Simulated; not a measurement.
# GaN: Wannier-function calculation

- system: GaN (F-43m, 2 atoms in the cell)
- method: DFT, PBE, plane waves, PAW, no spin polarisation

The structure was built on a prototype by a generator. The geometry comes from this level: r2SCAN. It belongs to a series of runs on one base structure; here: one more shell.

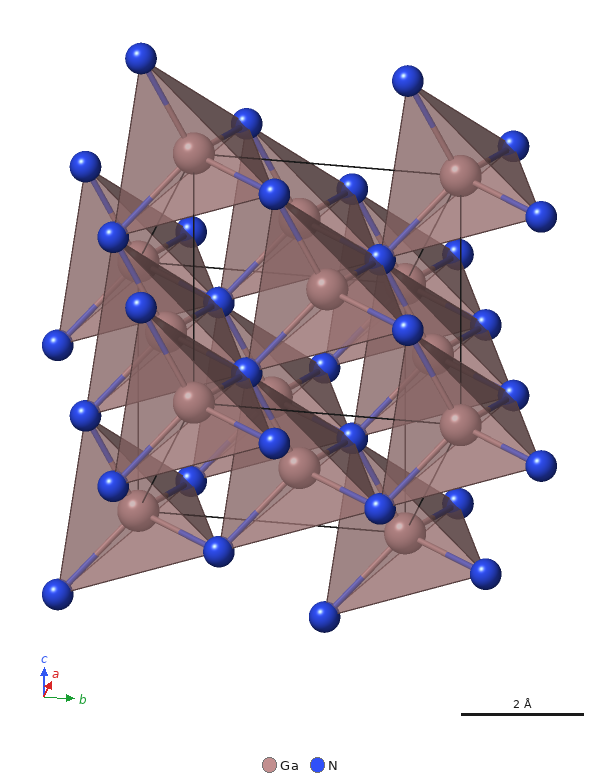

*The structure as given in the input (polyhedral view of the cell 4 times as large as that of the calculation, set on its symmetry axes, seen at an oblique angle; polyhedra are completed across the faces of the cell).*

**The input**
```yaml
crystal:
  lattice:
    - [0.0, 2.2489525415, 2.2489525415]
    - [2.2489525415, 0.0, 2.2489525415]
    - [2.2489525415, 2.2489525415, 0.0]
  atoms:
    - { symbol: Ga, position: [0.0, 0.0, 0.0] }
    - { symbol: "N", position: [0.25, 0.25, 0.25] }
kpoints:
  mp_grid: { grid: [8, 8, 8] }
  band_path:
    path:
      - [[0.0, 0.0, 0.0], [-0.5, -0.5, -3.059087595855e-34], [-0.375, -0.375, 0.25]]
      - [[-0.375, -9.887866115849e-19, 0.375], [0.0, 0.0, 0.0], [-1.390533280468e-17, -1.390533280468e-17, 0.5], [-0.5, -0.25, 0.25], [-0.5, -0.5, -3.059087595855e-34]]
    npoints: 10
hamiltonian:
  xc: pbe
scf:
  occupations: { method: fixed }
  n_extra_bands: 6
output:
  forces: false
  stress: false
  eigenvalues: true
  wannier:
    kmesh: [6, 6, 6]
    projections:
      - { species: "N", l: s, shell: 2 }
      - { species: "N", l: p, shell: 2 }
      - { species: Ga, l: p, shell: 4 }
    minimise: true
    write_hr: true
    conv_tol: 1.0e-08
    max_iter: 1000
  write_density: true
  write_potential: true
  elf: true
  volumetric_format: npy
```

**File wannier.win**
```
! dft wannier90 interface
! projections by site (counted from 0) and shell: 1 2S, 1 2P, 0 4P
! states of the run's bands (counted from 1): 7-9, combinations of 1-14
! their least projectability: 0.7048
num_bands = 7
num_wann  = 7
num_iter  = 2000
conv_tol = 1e-8
conv_window = 5
guiding_centres = true
write_hr = true

begin unit_cell_cart
Ang
                      0.0             2.2489525415             2.2489525415
             2.2489525415                      0.0             2.2489525415
             2.2489525415             2.2489525415                      0.0
end unit_cell_cart

begin atoms_frac
Ga                       0.0                      0.0                      0.0
N                       0.25                     0.25                     0.25
end atoms_frac

mp_grid = 6 6 6
```

Run on 4 threads of Arm Neoverse N1, 16 GiB of memory available, shared host.

Run as:
```bash
dft run input.yaml --threads 4 --pin off --max-ram 3686MiB --backend cpu --events-out ev --progress --plain --runs-dir out
```

**The program's output**
```
scf.n_extra_bands = 6 over 9 filled bands (N_el = 18.0): the run solves 15 bands
Engine: dft, aarch64-unknown-linux-gnu
Pseudopotentials: kind: paw
Pseudopotential: Ga, paw, valence charge 13, recommended cutoff 420 eV (normal), Ga.paw
Pseudopotential: N, paw, valence charge 5, recommended cutoff 420 eV (normal), N.paw
Functional definition: PBE
  parameter kappa = 0.804
  parameter beta = 0.06672455060314922
  exchange = pbe_x(kappa = kappa, mu = beta*pi^2/3)
  correlation = pbe_c(beta = beta)
Crystal: 2 atoms, lattice volume = 22.749 Å³
Basis set: ecut = 420 eV, 459 PW (Γ)
Bands: 15, of which v1, the nominal top of the filled ones, is band 9 counted from 1 (8 counted from 0)
Symmetry: 24 space group operations
Space group: F-43m (ITA 216), of the structure as read, at distance tolerance 2.8e-5 Å
k-points: 29 of 512 (time reversal used)
Non-local potential: Ga, projectors of the file, l = 0: 2, l = 1: 2, l = 2: 3, l = 3: 1
Non-local potential: N, projectors of the file, l = 0: 2, l = 1: 2, l = 2: 1
PAW form: soft (Blöchl's): semilocal exchange-correlation on the pseudo side does not see the compensation charge
PAW one-centre angular grid: Ga, 590 points (default); XC on 64 Gauss nodes
PAW one-centre angular grid: N, 110 points (default); XC on 64 Gauss nodes
Initial density: superposition of atomic densities (neutral atoms: chi_scale 0, normalization atom), corrected by the library's trained network
Initial wavefunctions: pseudopotential atomic-orbital guess
Functional: x = pbe(κ = 0.804, μ = 0.2195149727645171), c = pbe(β = 0.06672455060314922)
SCF iter   1: F=—  HF=-4167.892624 eV  |F-HF|=—  |Δ(HF+E_count)|=         —  Δρ=6.22e-4  dr2=2.67e-5  ethr=1.77e-3  ⟨swp⟩=4.2  Hψ=1906  notcnv=0  defer=93
preconditioner: auto → none  [insulator: Δε(μ)=1.753 eV  Ē_g=21.575 eV  n_scr=8 (ndim 8)  ℏωp=33.0 eV  f_vac=0.001  ε∞_Penn≈3.3]
SCF iter   2: F=—  HF=-4167.892911 eV  |F-HF|=—  |Δ(HF+E_count)|=   2.86e-4  Δρ=3.30e-4  dr2=7.29e-6  ethr=1.49e-7  ⟨swp⟩=2.8  Hψ=1009  notcnv=0  defer=114
SCF iter   3: F=—  HF=-4167.892953 eV  |F-HF|=—  |Δ(HF+E_count)|=   4.25e-5  Δρ=1.33e-4  dr2=1.26e-6  ethr=4.05e-8  ⟨swp⟩=2.0  Hψ=632  notcnv=0  defer=116
SCF iter   4: F=—  HF=-4167.892961 eV  |F-HF|=—  |Δ(HF+E_count)|=   8.20e-6  Δρ=1.67e-5  dr2=4.35e-8  ethr=7.00e-9  ⟨swp⟩=2.0  Hψ=657  notcnv=0  defer=114
iter 5 did not close the SCF: its close was put off for the readings that it lacked (scf_convergence_deferred on its scf_iter line)
SCF iter   5: F=-4167.892961 eV  HF=-4167.892961 eV  |F-HF|=6.70e-9  |Δ(HF+E_count)|=   2.85e-8  Δρ=8.98e-6  dr2=1.09e-8  ethr=2.42e-10  ⟨swp⟩=2.0  Hψ=653  notcnv=0  defer=114
SCF iter   6: F=-4167.892961 eV  HF=-4167.892961 eV  |F-HF|=9.78e-9  |Δ(HF+E_count)|=   1.91e-9  Δρ=6.99e-6  dr2=1.12e-8  ethr=6.08e-11  ⟨swp⟩=5.5  Hψ=2005  notcnv=0
SCF 1 converged in 6 iterations: F = -4167.892961 eV  dr2 = 1.12e-8
  greatest PAW one-centre occupation: 0.995 electrons in one spin orbital (limit 2), on the Ga atom at site 0 (counted from 0), in its partial waves of l = 2
```

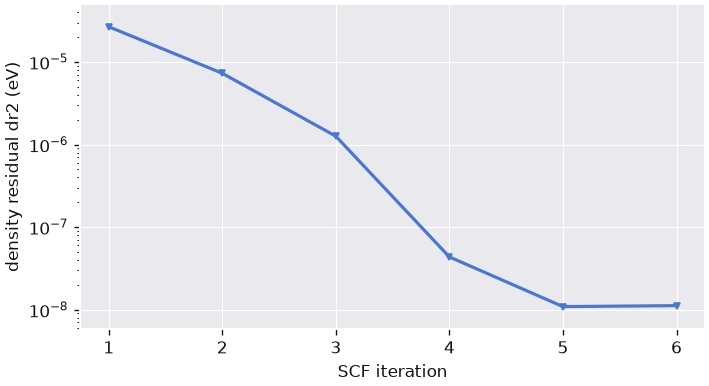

*Convergence of the self-consistent field: density residual dr2 against the SCF iteration.*

The residual falls almost steadily, with no more than small rises.

```
NSCF: frozen V_eff on 62 k-points
NSCF: frozen V_eff on 19 k-points
the Wannier pass solved 19 of the 216 points of its mesh, and has the states at the others by symmetry: states obtained by the crystal's operations at points that were solved too leave a residual of 2.88e-13 eV (read by the count's bands and the next), within 6.67e-6 eV
NSCF: frozen V_eff on 19 k-points
the Wannier pass solved 19 of the 216 points of its mesh, and has the states at the others by symmetry: states obtained by the crystal's operations at points that were solved too leave a residual of 2.48e-13 eV (read by the count's bands and the next), within 6.67e-6 eV
SCF converged after 6 iterations
Free energy (F): -4167.892961 eV
Harris-Foulkes:  -4167.892961 eV  (|F-HF|=9.78e-9)
Internal energy: -4167.892961 eV  (E = F + TS)
E sigma→0 (E₀):  -4167.892961 eV
Fermi energy:    9.742807 eV
--- Per-component energies (eV) ---
  E_band       = -4.165308
  E_kinetic    = 247.386933
  E_local      = -1945.186931  (includes V_loc(G=0)·N_el)
  E_nonlocal   = 474.328352
  E_hartree    = 895.372965
  E_xc         = -128.911661
  E_vxc        = -134.285829  (∫ρ·V_xc dr)
  E_paw        = -2120.237516  (= ΣΔE_a)
  E_vpaw       = -437.153317  (= ΣTr[D̂ρ^β])
  E_aug_tail   = 0.000127  (compensation charges beyond the density's cutoff)
  E_ewald      = -1590.645230
  E_smearing   = -0.000000  (= −TS)
  E_closure    = 0.000000  (closes the sum)
  Σ components = -4167.892961   (vs F -4167.892961, Δ=0.00e0)
--- Band table (eV; the first three rows and the last of 29) ---
  k-point 0: bands = ["-6.2402", "-3.7505", "-3.7505", "-3.7505", "-3.4274", "-3.4274", "9.7428", "9.7428", "9.7428", "11.4984", "20.0921", "20.0921", "20.0921", "27.4233", "28.5645"]
  k-point 1: bands = ["-6.0716", "-3.7297", "-3.7297", "-3.6856", "-3.4291", "-3.4291", "8.2156", "9.5802", "9.5802", "12.6449", "19.3845", "20.3302", "20.3302", "26.9450", "26.9450"]
  k-point 2: bands = ["-5.6966", "-3.6889", "-3.6889", "-3.4226", "-3.4226", "-3.3810", "5.8755", "9.2189", "9.2189", "13.8383", "18.5614", "20.5470", "20.5470", "25.7722", "26.5703"]
  k-point 28: bands = ["-5.1614", "-3.6016", "-3.5741", "-3.4184", "-3.4171", "-1.4473", "4.0258", "6.0248", "6.0768", "15.9750", "18.1887", "20.0549", "20.8782", "25.0609", "29.0517"]
Wannier search: line search 1 of at most 1000: gauge-dependent spread (as the search counts it) 5.3485645 Å², largest recent change 1.1e0 Å² and fall left 2.6e-2 Å² against conv_tol 1.0e-8 Å², 0 stops escaped
```

**File rho_z.tsv**
```
# z_ang	rho[e/angstrom^3]
# format = dft-planar-average/11
# lattice	0.000000000	2.248952542	2.248952542
# lattice	2.248952542	0.000000000	2.248952542
# lattice	2.248952542	2.248952542	0.000000000
# sites	2
# site	31	0.000000000	0.000000000	0.000000000
# site	7	1.124476271	1.124476271	1.124476271
0.000000	2.189011e0
0.132521	2.057273e0
0.265042	1.665520e0
0.397562	1.271199e0
0.530083	1.011879e0
0.662604	8.715272e-1
0.795125	7.856629e-1
0.927646	7.100990e-1
1.060166	6.265257e-1
1.192687	5.315757e-1
1.325208	4.325303e-1
1.457729	3.430895e-1
1.590250	2.725454e-1
1.722770	2.218093e-1
1.855291	1.889703e-1
1.987812	1.722519e-1
2.120333	1.713691e-1
2.252854	1.891305e-1
2.385374	2.337093e-1
2.517895	3.283250e-1
2.650416	5.220207e-1
2.782937	8.767061e-1
2.915458	1.394992e0
3.047978	1.921750e0
```

**File wannier.spreads.toml**
```
omega_i_ang2 = 12.051694893033176
omega_d_ang2 = 0.12833958514746285
omega_od_ang2 = 3.690457804967543
omega_total_ang2 = 15.870492283148181
least_projectability = 0.7048371017367046
b_vectors_match_mmn = true
n_iter = 42
converged = true
rejected_fitted_steps = 0

[[wannier]]
r = [1.414074184439794, 1.3834405939879546, 0.8655144825593406]
spread = 1.1168708106424141

[[wannier]]
r = [0.8655116196707213, 0.8348801669413458, 0.8655130724100465]
spread = 1.1168727989283118

[[wannier]]
r = [0.8655130787234451, 1.3834388786504213, 1.414074454079908]
spread = 1.116877300235699

[[wannier]]
r = [1.3846105932733639, 0.864339371667928, 1.3846139273927613]
spread = 1.1786112971193559

[[wannier]]
r = [0.39573589836768597, 0.2497511302819819, -0.24974994172024748]
spread = 3.7804054927773407

[[wannier]]
r = [-0.2497453057282368, -0.3957366098168316, -0.24973923527997494]
spread = 3.780414984906175

[[wannier]]
r = [-0.2497281167289802, 0.2497277668491702, 0.39573611990264657]
spread = 3.780439598538706

[[curvature_check]]
after_line_search = 12
omega_tilde_before_ang2 = 5.252407656775766
krylov_steps = 79
lowest_ritz_value_ang2 = -1.1347875667868061
residual_ang2 = 3.601160391814521e-18
settled = true
first_negative_step = 3
curvature_along_ang2 = -0.9721788125592565
angle_rad = 1.1316788973188376
omega_tilde_after_ang2 = 4.843905679438834
outcome = "escaped"

[[curvature_check]]
after_line_search = 42
omega_tilde_before_ang2 = 3.818797390115006
krylov_steps = 48
lowest_ritz_value_ang2 = 0.5998014463542095
residual_ang2 = 6.602983311497603e-9
settled = true
outcome = "no-negative-curvature"
```

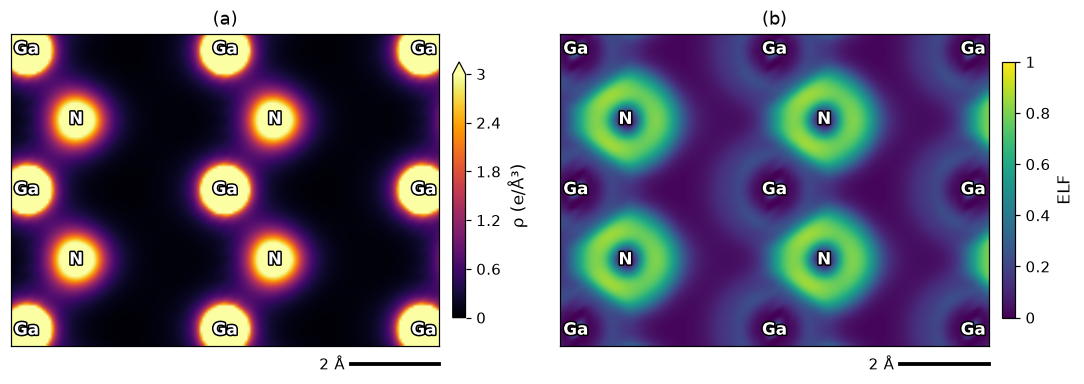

*(a) valence electron density; (b) electron localisation function on the (110) plane of the conventional cell.*

The plane passes through Ga and N nuclei. Ga–N (1.95 Å): the density is about 0.74 e/Å³ at the midpoint; the ELF is about 0.45 at the midpoint. Away from the nuclei the density in this plane falls to 0.04 e/Å³ at its lowest. In a PAW calculation such maps are meaningful between the atoms, not at the nuclei.

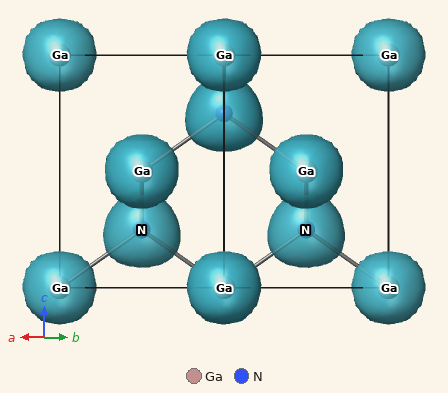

*Isosurface of the valence pseudo-density at 1 e/Å³ (cyan), seen along [110]. Sticks mark near contacts. The outline is the cell set on symmetry axes.*

At this value the density breaks into separate islands; it holds about 70 % of the electrons treated as valence (semicore included). It is pinched off along the Ga–N (1.95 Å) contacts. On the grid the lowest density along these lines, outside the cores, is 0.73 e/Å³ (Ga–N, 1.95 Å).

**Key numbers**

```csv
quantity,value
outcome,converged
space group (tolerance 0.01 Å),F-43m (216)
electrons treated,18
free energy,−4167.8930 eV
total spread of the Wannier functions,15.870 Å²
Fermi energy,9.743 eV
gap on the k-point mesh,1.76 eV
wall time,2.5 s (CPU time 7.9 s)
peak memory,0.29 GiB
```

Settings chosen away from the usual ones: one more shell.
